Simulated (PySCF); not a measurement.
## Run report: Si4AsH11, geometry relaxation

Si4AsH11, SMILES [SiH3][Si]([SiH3])([SiH3])[AsH2], computed with PBE0-D3(BJ)/def2-SVP geometry optimisation, gas phase (PySCF 2.14.0).

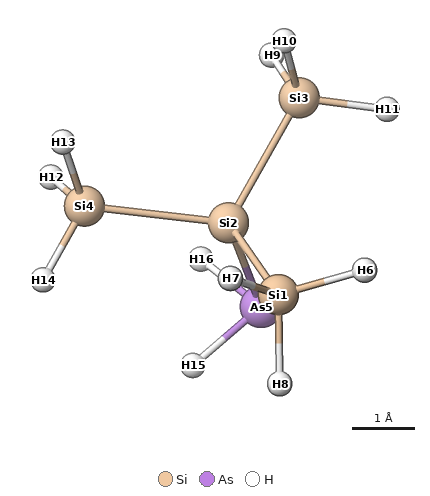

**Figure 1.** The input geometry (ball-and-stick view, seen at a tilt; atoms are numbered from 1 in the order of the input). Bond lengths as drawn: As–H 1.50 to 1.51 Å, As–Si 2.40 Å, H–Si 1.42 to 1.50 Å and Si–Si 2.34 to 2.36 Å.

**Input file**
```
{"job": {"xc": "PBE0", "basis": "def2-SVP", "d3": "d3bj", "grid": 2, "kind": "geom", "shake": 0.01}, "charge": 0, "multiplicity": 1}
Si     0.860016     1.728857    -1.332110
Si    -0.035010    -0.088606    -0.165551
Si    -2.384188     0.057139     0.010434
Si     1.037547    -0.356431     1.924627
As     0.406717    -2.006437    -1.535289
H     -0.152945     2.371452    -2.230471
H      1.316072     2.809761    -0.436965
H      1.998985     1.389917    -2.183697
H     -2.956007    -1.121728     0.667391
H     -2.779885     1.209469     0.831683
H     -3.025167     0.194779    -1.278650
H      0.684028    -1.658842     2.530080
H      0.580092     0.673497     2.889622
H      2.450131    -0.303360     1.830274
H      1.857027    -1.999008    -1.132953
H      0.131133    -2.911774    -0.366280
```

The first line tells a small driver script what to run in PySCF; the rest is the geometry in Å.

Hardware: 1 CPU thread, shared host.

Launch command:
```bash
OMP_NUM_THREADS=1 python <driver script> task.json out
```

**What the program printed**
```
step   0  E = -3399.06185398  max force = 0.032732
step   1  E = -3399.06910333  max force = 0.005231
step   2  E = -3399.06950360  max force = 0.001258
step   3  E = -3399.06958950  max force = 0.000713
step   4  E = -3399.06964963  max force = 0.000729
step   5  E = -3399.06976112  max force = 0.001527
step   6  E = -3399.06994215  max force = 0.002063
step   7  E = -3399.07012145  max force = 0.001758
step   8  E = -3399.07023736  max force = 0.000953
step   9  E = -3399.07028642  max force = 0.000880
step  10  E = -3399.07030067  max force = 0.000758
step  11  E = -3399.07031894  max force = 0.000372
step  12  E = -3399.07032722  max force = 0.000279
optimisation converged
```

**Trajectory as extended XYZ (Å, eV, eV/Å), 13 frames, from step=0 to step=12**
```
16
Properties=species:S:1:pos:R:3:forces:R:3 step=0 energy=-92493.18422
Si    0.8600    1.7289   -1.3321   -0.6140   0.4410  -0.0708
Si   -0.0350   -0.0886   -0.1656    0.0466  -0.2409   0.0581
Si   -2.3842    0.0571    0.0104    0.6609   0.1059   0.4997
Si    1.0375   -0.3564    1.9246   -1.6831   0.0404  -0.0287
As    0.4067   -2.0064   -1.5353   -0.2066   0.2043  -0.1820
H    -0.1530    2.3714   -2.2305   -0.0980  -0.1342   0.0089
H     1.3161    2.8098   -0.4370    0.1092   0.2041   0.3919
H     1.9990    1.3899   -2.1837    0.5183  -0.3810  -0.3032
H    -2.9560   -1.1217    0.6674   -0.0772  -0.5714   0.2437
H    -2.7799    1.2095    0.8317   -0.0421   0.4676   0.2776
H    -3.0252    0.1948   -1.2787   -0.2809   0.0819  -0.9499
H     0.6840   -1.6588    2.5301   -0.1427  -0.3513   0.0061
H     0.5801    0.6735    2.8896   -0.0514   0.2698   0.0998
H     2.4501   -0.3034    1.8303    1.6487   0.1253  -0.2716
H     1.8570   -1.9990   -1.1329    0.4751   0.0933  -0.0458
H     0.1311   -2.9118   -0.3663   -0.2627  -0.3548   0.2663
16
Properties=species:S:1:pos:R:3:forces:R:3 step=1 energy=-92493.38148
Si    0.8265    1.8171   -1.3323    0.1109  -0.1308   0.0586
Si    0.0418   -0.0903   -0.2078   -0.0870   0.1039   0.0440
Si   -2.2725    0.0978    0.0748    0.0015  -0.0849  -0.0205
Si    1.0699   -0.3394    1.8732   -0.1782  -0.0012   0.0399
As    0.4629   -1.9800   -1.6046    0.1241  -0.1223   0.1991
H    -0.2198    2.3784   -2.2379   -0.0120   0.0022  -0.0284
H     1.2499    2.8709   -0.3567   -0.0224  -0.0109  -0.0297
H     2.0126    1.3946   -2.1446   -0.0062   0.1007  -0.0088
H    -2.7997   -1.1348    0.7416   -0.0264   0.0248  -0.0038
H    -2.6335    1.2896    0.9044    0.0387  -0.0069  -0.0074
H    -2.9013    0.2313   -1.2732   -0.0720   0.0074  -0.0188
H     0.6996   -1.6701    2.4514    0.0029   0.0281  -0.0001
H     0.6552    0.7405    2.8245   -0.0040  -0.0149  -0.0190
H     2.5402   -0.2787    1.6975    0.2690  -0.0146   0.0035
H     1.9577   -1.9756   -1.2471   -0.1589   0.0123  -0.0537
H     0.1459   -2.9579   -0.4606    0.0200   0.1069  -0.1546
16
Properties=species:S:1:pos:R:3:forces:R:3 step=2 energy=-92493.39237
Si    0.8342    1.8115   -1.3305    0.0347  -0.0647   0.0103
Si    0.0407   -0.0918   -0.2059   -0.0540   0.0428   0.0342
Si   -2.2788    0.0900    0.0690    0.0052  -0.0336  -0.0343
Si    1.0777   -0.3374    1.8768    0.0036   0.0075  -0.0171
As    0.4603   -1.9819   -1.6035    0.0003   0.0129   0.0027
H    -0.2120    2.3652   -2.2435   -0.0020  -0.0079  -0.0132
H     1.2353    2.8713   -0.3549   -0.0146   0.0089   0.0063
H     2.0313    1.4248   -2.1415    0.0063   0.0395   0.0004
H    -2.8154   -1.1338    0.7426   -0.0037   0.0058  -0.0001
H    -2.6237    1.2852    0.8987    0.0160   0.0097   0.0058
H    -2.9260    0.2275   -1.2728   -0.0148  -0.0005   0.0107
H     0.6996   -1.6610    2.4624   -0.0025   0.0014   0.0063
H     0.6637    0.7471    2.8212   -0.0001   0.0050  -0.0045
H     2.5626   -0.2877    1.7105    0.0250  -0.0128   0.0042
H     1.9456   -1.9766   -1.2509    0.0125  -0.0012  -0.0110
H     0.1405   -2.9591   -0.4752   -0.0118  -0.0129  -0.0008
16
Properties=species:S:1:pos:R:3:forces:R:3 step=3 energy=-92493.39471
Si    0.8377    1.8077   -1.3272    0.0015  -0.0059  -0.0042
Si    0.0389   -0.0931   -0.2048   -0.0134  -0.0070   0.0105
Si   -2.2811    0.0867    0.0659   -0.0022   0.0031  -0.0104
Si    1.0814   -0.3354    1.8764    0.0367   0.0007  -0.0140
As    0.4580   -1.9824   -1.6050   -0.0110   0.0229  -0.0209
H    -0.2056    2.3499   -2.2516    0.0034  -0.0095  -0.0081
H     1.2125    2.8737   -0.3476   -0.0147   0.0066   0.0082
H     2.0488    1.4480   -2.1287    0.0093   0.0057   0.0097
H    -2.8211   -1.1324    0.7445    0.0048  -0.0016   0.0021
H    -2.6134    1.2851    0.8969    0.0036   0.0040   0.0028
H    -2.9388    0.2264   -1.2706    0.0046  -0.0018   0.0077
H     0.6962   -1.6528    2.4709   -0.0042  -0.0001   0.0057
H     0.6733    0.7568    2.8145    0.0042   0.0069  -0.0015
H     2.5699   -0.2975    1.7115   -0.0339  -0.0073  -0.0018
H     1.9442   -1.9817   -1.2583    0.0150  -0.0042   0.0018
H     0.1344   -2.9657   -0.4839   -0.0038  -0.0126   0.0123
16
Properties=species:S:1:pos:R:3:forces:R:3 step=4 energy=-92493.39635
Si    0.8391    1.8049   -1.3227   -0.0201   0.0346  -0.0071
Si    0.0370   -0.0954   -0.2045    0.0188  -0.0367  -0.0122
Si   -2.2822    0.0854    0.0645   -0.0053   0.0242   0.0159
Si    1.0846   -0.3344    1.8743    0.0296  -0.0063  -0.0024
As    0.4557   -1.9820   -1.6087   -0.0141   0.0167  -0.0263
H    -0.1958    2.3296   -2.2670    0.0076  -0.0094  -0.0064
H     1.1769    2.8792   -0.3380   -0.0139   0.0036   0.0033
H     2.0706    1.4697   -2.1028    0.0105  -0.0148   0.0162
H    -2.8230   -1.1308    0.7474    0.0063  -0.0042   0.0025
H    -2.6038    1.2863    0.8968   -0.0062  -0.0021  -0.0013
H    -2.9472    0.2265   -1.2678    0.0113  -0.0016  -0.0005
H     0.6899   -1.6437    2.4809   -0.0050   0.0015   0.0040
H     0.6887    0.7688    2.8048    0.0070   0.0052  -0.0007
H     2.5730   -0.3124    1.7050   -0.0375  -0.0027  -0.0059
H     1.9429   -1.9872   -1.2659    0.0090  -0.0024   0.0088
H     0.1291   -2.9714   -0.4935    0.0017  -0.0056   0.0121
16
Properties=species:S:1:pos:R:3:forces:R:3 step=5 energy=-92493.39938
Si    0.8389    1.8021   -1.3122   -0.0499   0.0785  -0.0066
Si    0.0336   -0.1011   -0.2048    0.0592  -0.0628  -0.0421
Si   -2.2837    0.0851    0.0643   -0.0031   0.0434   0.0536
Si    1.0913   -0.3351    1.8686    0.0053  -0.0156   0.0131
As    0.4510   -1.9804   -1.6191   -0.0142   0.0012  -0.0267
H    -0.1683    2.2830   -2.3090    0.0131  -0.0084  -0.0056
H     1.0886    2.8958   -0.3216   -0.0103   0.0002  -0.0064
H     2.1174    1.5112   -2.0314    0.0119  -0.0372   0.0237
H    -2.8243   -1.1270    0.7543    0.0040  -0.0057   0.0012
H    -2.5886    1.2893    0.8990   -0.0193  -0.0090  -0.0069
H    -2.9590    0.2284   -1.2616    0.0156  -0.0010  -0.0131
H     0.6744   -1.6246    2.5023   -0.0053   0.0039   0.0007
H     0.7281    0.7930    2.7827    0.0095   0.0014   0.0002
H     2.5771   -0.3500    1.6848   -0.0218   0.0030  -0.0087
H     1.9393   -1.9959   -1.2796   -0.0027   0.0018   0.0155
H     0.1196   -2.9804   -0.5141    0.0079   0.0063   0.0079
16
Properties=species:S:1:pos:R:3:forces:R:3 step=6 energy=-92493.40431
Si    0.8348    1.8015   -1.2932   -0.0821   0.1061  -0.0090
Si    0.0290   -0.1111   -0.2066    0.0935  -0.0675  -0.0648
Si   -2.2854    0.0872    0.0685    0.0058   0.0512   0.0893
Si    1.1037   -0.3404    1.8577   -0.0257  -0.0239   0.0262
As    0.4433   -1.9758   -1.6396   -0.0118  -0.0196  -0.0206
H    -0.1017    2.1964   -2.3918    0.0176  -0.0059  -0.0043
H     0.9170    2.9281   -0.3104   -0.0012  -0.0027  -0.0170
H     2.1918    1.5826   -1.8815    0.0131  -0.0524   0.0291
H    -2.8251   -1.1203    0.7669   -0.0025  -0.0056  -0.0023
H    -2.5696    1.2949    0.9061   -0.0305  -0.0139  -0.0121
H    -2.9724    0.2339   -1.2500    0.0153  -0.0001  -0.0253
H     0.6456   -1.5914    2.5388   -0.0050   0.0052  -0.0036
H     0.8058    0.8297    2.7422    0.0093  -0.0035   0.0020
H     2.5819   -0.4250    1.6461    0.0066   0.0068  -0.0079
H     1.9320   -2.0056   -1.3004   -0.0156   0.0064   0.0189
H     0.1046   -2.9913   -0.5499    0.0131   0.0193   0.0014
16
Properties=species:S:1:pos:R:3:forces:R:3 step=7 energy=-92493.40918
Si    0.8253    1.8062   -1.2730   -0.0830   0.0882  -0.0130
Si    0.0261   -0.1210   -0.2101    0.0883  -0.0346  -0.0567
Si   -2.2855    0.0918    0.0784    0.0145   0.0325   0.0904
Si    1.1180   -0.3514    1.8450   -0.0404  -0.0234   0.0246
As    0.4356   -1.9687   -1.6644   -0.0080  -0.0327  -0.0066
H     0.0020    2.0974   -2.4883    0.0158  -0.0022  -0.0025
H     0.7107    2.9634   -0.3297    0.0097  -0.0027  -0.0198
H     2.2552    1.6648   -1.6867    0.0102  -0.0436   0.0243
H    -2.8252   -1.1133    0.7811   -0.0095  -0.0029  -0.0058
H    -2.5577    1.3009    0.9177   -0.0278  -0.0125  -0.0126
H    -2.9787    0.2413   -1.2363    0.0087   0.0008  -0.0264
H     0.6122   -1.5550    2.5758   -0.0044   0.0037  -0.0072
H     0.8998    0.8602    2.6965    0.0047  -0.0066   0.0043
H     2.5837   -0.5178    1.6041    0.0285   0.0053  -0.0026
H     1.9233   -2.0091   -1.3199   -0.0202   0.0078   0.0139
H     0.0908   -2.9964   -0.5875    0.0132   0.0230  -0.0041
16
Properties=species:S:1:pos:R:3:forces:R:3 step=8 energy=-92493.41234
Si    0.8166    1.8143   -1.2691   -0.0400   0.0316  -0.0029
Si    0.0272   -0.1222   -0.2130    0.0433   0.0159  -0.0269
Si   -2.2836    0.0954    0.0883    0.0127  -0.0006   0.0490
Si    1.1238   -0.3614    1.8395   -0.0256  -0.0129   0.0076
As    0.4326   -1.9641   -1.6748   -0.0050  -0.0271   0.0058
H     0.0592    2.0574   -2.5360    0.0082  -0.0018  -0.0023
H     0.6220    2.9859   -0.3584    0.0078   0.0003  -0.0123
H     2.2718    1.6930   -1.5931    0.0043  -0.0168   0.0099
H    -2.8249   -1.1117    0.7869   -0.0096   0.0005  -0.0057
H    -2.5631    1.3027    0.9268   -0.0122  -0.0049  -0.0063
H    -2.9725    0.2450   -1.2295    0.0012   0.0014  -0.0136
H     0.5947   -1.5467    2.5831   -0.0038  -0.0004  -0.0083
H     0.9401    0.8614    2.6831   -0.0008  -0.0058   0.0042
H     2.5838   -0.5620    1.5896    0.0253   0.0016   0.0036
H     1.9187   -2.0033   -1.3240   -0.0123   0.0052   0.0031
H     0.0888   -2.9905   -0.5967    0.0065   0.0138  -0.0048
16
Properties=species:S:1:pos:R:3:forces:R:3 step=9 energy=-92493.41367
Si    0.8129    1.8216   -1.2754    0.0034  -0.0155   0.0049
Si    0.0304   -0.1164   -0.2144    0.0019   0.0453  -0.0015
Si   -2.2811    0.0967    0.0954    0.0044  -0.0178   0.0044
Si    1.1232   -0.3680    1.8393   -0.0013  -0.0039  -0.0058
As    0.4316   -1.9616   -1.6733   -0.0048  -0.0114   0.0084
H     0.0674    2.0565   -2.5504    0.0012  -0.0034  -0.0025
H     0.6209    3.0016   -0.3762   -0.0006   0.0017  -0.0026
H     2.2703    1.6843   -1.5855   -0.0003   0.0052  -0.0008
H    -2.8241   -1.1140    0.7867   -0.0033   0.0014  -0.0029
H    -2.5738    1.3010    0.9329    0.0012   0.0016   0.0007
H    -2.9632    0.2461   -1.2270   -0.0024   0.0015   0.0002
H     0.5880   -1.5591    2.5690   -0.0023  -0.0043  -0.0063
H     0.9377    0.8466    2.6939   -0.0040  -0.0031   0.0031
H     2.5854   -0.5675    1.5953    0.0073   0.0001   0.0060
H     1.9171   -1.9944   -1.3208   -0.0004   0.0012  -0.0044
H     0.0927   -2.9799   -0.5867   -0.0001   0.0015  -0.0009
16
Properties=species:S:1:pos:R:3:forces:R:3 step=10 energy=-92493.41406
Si    0.8135    1.8249   -1.2797    0.0140  -0.0208   0.0013
Si    0.0323   -0.1109   -0.2144   -0.0067   0.0390   0.0056
Si   -2.2796    0.0968    0.0984   -0.0008  -0.0135  -0.0088
Si    1.1220   -0.3711    1.8397    0.0059  -0.0035  -0.0059
As    0.4304   -1.9596   -1.6705   -0.0058  -0.0039   0.0062
H     0.0697    2.0549   -2.5565   -0.0008  -0.0031  -0.0018
H     0.6242    3.0094   -0.3864   -0.0034   0.0018   0.0007
H     2.2708    1.6822   -1.5883   -0.0011   0.0088  -0.0019
H    -2.8223   -1.1160    0.7863    0.0013   0.0002  -0.0011
H    -2.5771    1.2992    0.9367    0.0039   0.0019   0.0025
H    -2.9606    0.2469   -1.2248   -0.0023   0.0012   0.0040
H     0.5839   -1.5683    2.5572   -0.0006  -0.0042  -0.0041
H     0.9314    0.8364    2.7032   -0.0039  -0.0021   0.0027
H     2.5862   -0.5678    1.6019   -0.0023   0.0012   0.0043
H     1.9163   -1.9903   -1.3209    0.0035  -0.0005  -0.0048
H     0.0943   -2.9734   -0.5792   -0.0009  -0.0025   0.0011
16
Properties=species:S:1:pos:R:3:forces:R:3 step=11 energy=-92493.41456
Si    0.8166    1.8303   -1.2874    0.0191  -0.0143  -0.0066
Si    0.0355   -0.0995   -0.2141   -0.0084   0.0136   0.0105
Si   -2.2768    0.0973    0.1032   -0.0073   0.0017  -0.0190
Si    1.1196   -0.3771    1.8406    0.0080  -0.0035  -0.0014
As    0.4266   -1.9548   -1.6652   -0.0063   0.0041   0.0018
H     0.0811    2.0445   -2.5718   -0.0023  -0.0016   0.0004
H     0.6190    3.0237   -0.4080   -0.0056   0.0009   0.0034
H     2.2761    1.6884   -1.5855   -0.0013   0.0079  -0.0010
H    -2.8156   -1.1200    0.7860    0.0069  -0.0025   0.0014
H    -2.5797    1.2957    0.9453    0.0042   0.0002   0.0038
H    -2.9594    0.2497   -1.2192   -0.0011   0.0006   0.0061
H     0.5748   -1.5847    2.5357    0.0024  -0.0028  -0.0003
H     0.9211    0.8173    2.7202   -0.0027  -0.0009   0.0021
H     2.5861   -0.5712    1.6137   -0.0108   0.0034  -0.0007
H     1.9145   -1.9842   -1.3243    0.0054  -0.0015  -0.0030
H     0.0960   -2.9620   -0.5664   -0.0002  -0.0052   0.0025
16
Properties=species:S:1:pos:R:3:forces:R:3 step=12 energy=-92493.41478
Si    0.8198    1.8331   -1.2915    0.0129  -0.0042  -0.0076
Si    0.0370   -0.0928   -0.2137   -0.0025  -0.0044   0.0072
Si   -2.2753    0.0984    0.1051   -0.0068   0.0101  -0.0143
Si    1.1175   -0.3811    1.8413    0.0022  -0.0024   0.0023
As    0.4235   -1.9516   -1.6623   -0.0052   0.0041   0.0000
H     0.0929    2.0338   -2.5830   -0.0018  -0.0006   0.0011
H     0.6080    3.0315   -0.4221   -0.0044   0.0000   0.0025
H     2.2822    1.6985   -1.5777   -0.0006   0.0036   0.0007
H    -2.8088   -1.1224    0.7856    0.0063  -0.0030   0.0016
H    -2.5793    1.2936    0.9516    0.0017  -0.0015   0.0029
H    -2.9614    0.2529   -1.2151   -0.0003   0.0003   0.0041
H     0.5697   -1.5944    2.5242    0.0034  -0.0013   0.0008
H     0.9154    0.8059    2.7302   -0.0015  -0.0008   0.0013
H     2.5846   -0.5738    1.6188   -0.0078   0.0040  -0.0033
H     1.9131   -1.9818   -1.3285    0.0033  -0.0006  -0.0010
H     0.0966   -2.9564   -0.5600    0.0009  -0.0034   0.0016
```

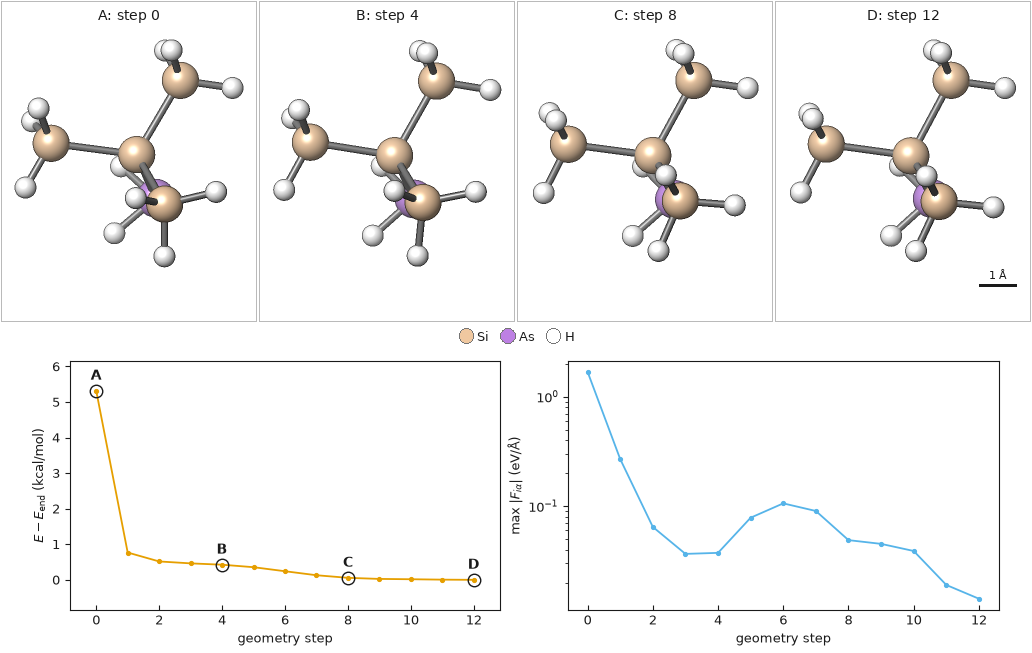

**Figure 2.** Frames of the relaxation (ball-and-stick view, seen at a tilt) above the curves, on which the letters mark them (steps are counted from 0).

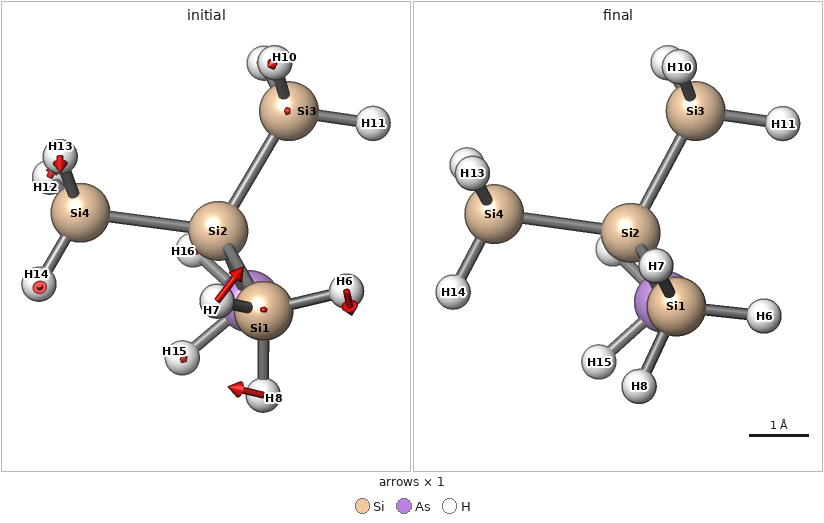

**Figure 3.** Before (left) and after (right) the relaxation, at one scale (ball-and-stick view, seen at a tilt). The red arrows give the displacements, at true length. The atom that moves furthest after the best rigid fit is H7 (0.76 Å). By element the largest moves are H 0.76 Å, Si 0.10 Å, As 0.07 Å. Among the contacts that change: Si4–H14 1.417 → 1.496 Å, Si3–H11 1.446 → 1.496 Å, Si1–H8 1.462 → 1.496 Å, Si3–H10 1.469 → 1.496 Å. Among the angles that change: Si2–Si1–H8 114.1° → 109.9°, H6–Si1–H7 105.0° → 109.0°, H15–As5–H16 88.4° → 92.2°. Over 12 geometry steps the energy falls by 5.32 kcal/mol. Largest force component: 1.7 eV/Å at the start, 0.014 eV/Å at the end. (Atoms are counted from 1 in the order of the input.)

**Results in brief**

```tsv
quantity	value
outcome	converged
total energy	−3399.070327 hartree
dipole moment	0.39 D
point group	C1
wall time	3.2 min
peak memory	0.82 GiB
```

Hardware used: one thread of Arm Neoverse V2. The machine was shared with other jobs.
